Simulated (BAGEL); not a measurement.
# HF/3-21G (density fitting with qzvpp-jkfit) run of BNH2F2 (SMILES NB(F)F)

What is the vertical singlet–triplet gap of BNH2F2 at HF/3-21G (density fitting with qzvpp-jkfit)? 

The results are computed with BAGEL 1.2.2.

### Step 1. The molecule

The species is BNH2F2 (6 atoms), meant as a singlet with charge 0. As SMILES, `NB(F)F`. The shape is that of a PBE0-D4/def2-TZVP optimisation.

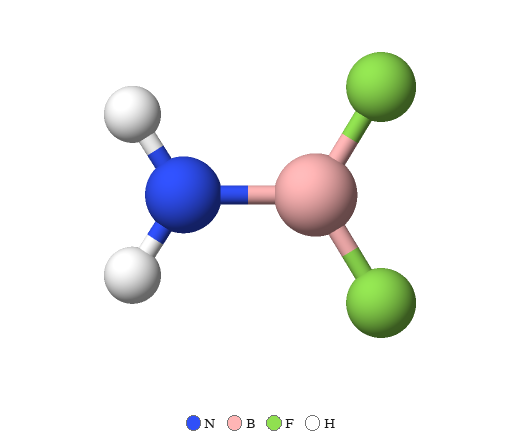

Viewed from a chosen angle; nitrogen blue, boron pink, fluorine green, hydrogen white.

### Step 2. The energy at HF/3-21G (density fitting with qzvpp-jkfit)

The input, calc.json:

```json
{ "bagel": [

{
  "title": "molecule",
  "basis": "3-21g",
  "df_basis": "qzvpp-jkfit",
  "angstrom": true,
  "geometry": [
    { "atom": "N", "xyz": [      -0.210700,       0.687600,      -0.156800 ] },
    { "atom": "B", "xyz": [       0.195300,      -0.614700,       0.121200 ] },
    { "atom": "F", "xyz": [      -0.667400,      -1.526100,       0.560300 ] },
    { "atom": "F", "xyz": [       1.459700,      -0.991800,      -0.042700 ] },
    { "atom": "H", "xyz": [       0.425000,       1.389500,      -0.488700 ] },
    { "atom": "H", "xyz": [      -1.159800,       0.991400,      -0.039400 ] }
  ]
},

{ "title": "hf" },

{ "title": "print", "file": "orbitals.molden", "orbitals": true }

]}
```

The run is started by

```sh
$ BAGEL_NUM_THREADS=1 BAGEL calc.json > calc.out
```

The program printed:

```text
* using 1 threads per process

  ===============================================================
  ===============================================================

  *** Geometry ***

  { "atom" : "N", "xyz" : [     -0.398165,      1.299376,     -0.296309 ] },
  { "atom" : "B", "xyz" : [      0.369064,     -1.161615,      0.229035 ] },
  { "atom" : "F", "xyz" : [     -1.261203,     -2.883911,      1.058814 ] },
  { "atom" : "F", "xyz" : [      2.758433,     -1.874230,     -0.080691 ] },
  { "atom" : "H", "xyz" : [      0.803134,      2.625774,     -0.923509 ] },
  { "atom" : "H", "xyz" : [     -2.191704,      1.873474,     -0.074455 ] },

  Number of auxiliary basis functions:      342

  Since a DF basis is specified, we compute 2- and 3-index integrals:
    o Being stored without compression. Storage requirement is 0.004 GB

  Number of basis functions:       40
  Number of electrons      :       32

    * METHOD: MOLECULE                             0.06

  *** RHF ***

  === Nuclear Repulsion ===
   112.8074308296

      * DIIS with orbital gradients will be used.

  === RHF iteration (3-21g) ===
      0       -277.70363722          0.03782318           0.01
      1       -277.82784971          0.01872122           0.01
      2       -277.86099304          0.00137046           0.01
      3       -277.86136852          0.00037447           0.01
      4       -277.86138671          0.00009324           0.01
      5       -277.86138840          0.00001521           0.01
      6       -277.86138848          0.00000355           0.01
      7       -277.86138849          0.00000063           0.01
      8       -277.86138849          0.00000022           0.01
      9       -277.86138849          0.00000008           0.01
     10       -277.86138849          0.00000002           0.01
     11       -277.86138849          0.00000001           0.01
    * SCF iteration converged.

    * Permanent dipole moment:
           (    0.357904,    -1.148227,     0.245069) a.u.

    * METHOD: HF                                   0.17

    * METHOD: PRINT                                0.00

  ===============================================================
```

Run time: 0.36 s. Hardware: 1 thread of Arm Neoverse V2, shared host.

### Step 3. The triplet

The input, hf.json:

```json
{ "bagel" : [

{
  "title" : "molecule",
  "basis" : "3-21g",
  "df_basis" : "qzvpp-jkfit",
  "angstrom" : true,
  "geometry" : [
    { "atom" : "N", "xyz" : [      -0.210700,       0.687600,      -0.156800 ] },
    { "atom" : "B", "xyz" : [       0.195300,      -0.614700,       0.121200 ] },
    { "atom" : "F", "xyz" : [      -0.667400,      -1.526100,       0.560300 ] },
    { "atom" : "F", "xyz" : [       1.459700,      -0.991800,      -0.042700 ] },
    { "atom" : "H", "xyz" : [       0.425000,       1.389500,      -0.488700 ] },
    { "atom" : "H", "xyz" : [      -1.159800,       0.991400,      -0.039400 ] }
  ]
},

{
  "title" : "uhf",
  "nopen" : 2
},

{
  "title" : "print",
  "file" : "orbitals.molden",
  "orbitals" : true
}

]}
```

The run is started by

```sh
$ BAGEL_NUM_THREADS=1 BAGEL hf.json > hf.out
```

The program printed:

```text
* using 1 threads per process

  ===============================================================
  ===============================================================

  *** Geometry ***

  { "atom" : "N", "xyz" : [     -0.398165,      1.299376,     -0.296309 ] },
  { "atom" : "B", "xyz" : [      0.369064,     -1.161615,      0.229035 ] },
  { "atom" : "F", "xyz" : [     -1.261203,     -2.883911,      1.058814 ] },
  { "atom" : "F", "xyz" : [      2.758433,     -1.874230,     -0.080691 ] },
  { "atom" : "H", "xyz" : [      0.803134,      2.625774,     -0.923509 ] },
  { "atom" : "H", "xyz" : [     -2.191704,      1.873474,     -0.074455 ] },

  Number of auxiliary basis functions:      342

  Since a DF basis is specified, we compute 2- and 3-index integrals:
    o Being stored without compression. Storage requirement is 0.004 GB

  Number of basis functions:       40
  Number of electrons      :       32

    * METHOD: MOLECULE                             0.06

  *** Open-shell HF ***

  === Nuclear Repulsion ===
   112.8074308296

      * DIIS with orbital gradients will be used.

  === UHF iteration (3-21g) ===
      0       -277.38372849          0.06688812           0.02
      1       -277.50093150          0.04033922           0.02
      2       -277.53178127          0.02287361           0.02
      3       -277.54562225          0.00154048           0.02
      4       -277.54711324          0.00062891           0.02
      5       -277.54751648          0.00031810           0.02
      6       -277.54764339          0.00008544           0.02
      7       -277.54765025          0.00003601           0.02
      8       -277.54765140          0.00000819           0.02
      9       -277.54765143          0.00000370           0.02
     10       -277.54765144          0.00000146           0.02
     11       -277.54765144          0.00000070           0.02
     12       -277.54765144          0.00000032           0.02
     13       -277.54765144          0.00000019           0.02
     14       -277.54765144          0.00000017           0.02
     15       -277.54765144          0.00000014           0.02
     16       -277.54765144          0.00000011           0.02
     17       -277.54765144          0.00000005           0.02
     18       -277.54765144          0.00000004           0.02
     19       -277.54765144          0.00000003           0.02
     20       -277.54765144          0.00000003           0.02
     21       -277.54765144          0.00000002           0.02
     22       -277.54765144          0.00000001           0.02
     23       -277.54765144          0.00000001           0.02
    * SCF iteration converged.

    * S^2 (UHF) is 2.0043

    * Permanent dipole moment:
           (    0.029513,    -0.093160,     0.019281) a.u.

    * METHOD: UHF                                  0.53

    * METHOD: PRINT                                0.00

  ===============================================================
```

Wall time 0.72 s (1 thread of Arm Neoverse V2, shared host).

### Step 4. Summary of results

Level: HF/3-21G (density fitting with qzvpp-jkfit).

| quantity | value |
| --- | --- |
| singlet: total energy | -277.86139 Eh |
| singlet: dipole moment | 3.12 D |
| singlet: HOMO energy | -12.18 eV |
| singlet: LUMO energy | 6.70 eV |
| singlet: HOMO–LUMO gap | 18.87 eV |
| triplet: total energy | -277.54765 Eh |
| triplet: dipole moment | 0.25 D |
| triplet: ⟨S²⟩ | 2.004 |
| vertical energy of the triplet above the singlet | 8.537 eV |

What this shows: At this shape the triplet lies 8.54 eV (197 kcal/mol) above the singlet.
